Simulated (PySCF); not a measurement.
```xyz
18

Si    2.1878   -0.9137    0.7234
C     0.9615   -0.8029   -0.7391
C     0.1513    0.4330   -0.6515
C     0.4357    1.7030   -1.0603
N    -0.5850    2.5473   -0.7259
C    -1.4592    1.8073   -0.1263
N    -1.0839    0.4915   -0.0364
Si   -2.0271   -0.8096    0.6490
H     1.4502   -0.8719    1.9875
H     2.9099   -2.1836    0.6165
H     3.1151    0.2132    0.6493
H     0.3107   -1.6777   -0.7581
H     1.5218   -0.7901   -1.6751
H     1.3007    2.0640   -1.5804
H    -2.3913    2.1578    0.2683
H    -3.2272   -0.1620    1.1662
H    -2.3419   -1.7569   -0.4227
H    -1.2378   -1.4426    1.7038
```

Geometry: GFN2-xTB.

These are results of CAM-B3LYP/def2-SVPD, SCF density, gas phase in PySCF 2.14.0, not measurements.

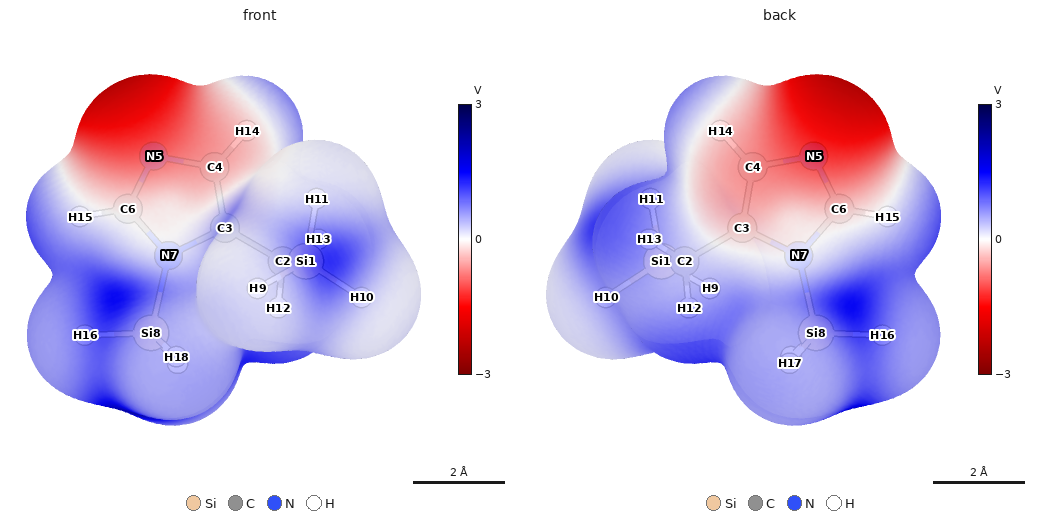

C4H10N2Si2. The molecular electrostatic potential painted on the density surface at 0.002 e/bohr³, seen from the front and from behind; the colour scale runs from red (negative) to blue (positive).

Q: Which sites attract a positive test charge, and which a negative one?

A: A positive charge is drawn to the negative regions and a negative charge to the positive ones. The most negative region (about −2.2 V) lies over N5, the most positive (about +1.9 V) over Si8. N5 is a likely acceptor of a hydrogen bond.

Run time: the TDDFT CAM-B3LYP/def2-SVPD run behind this (18 atoms in its input) took 1.9 min on one thread of Arm Neoverse V1, with a peak memory of 1.1 GiB. The host was shared, so the time is rough.
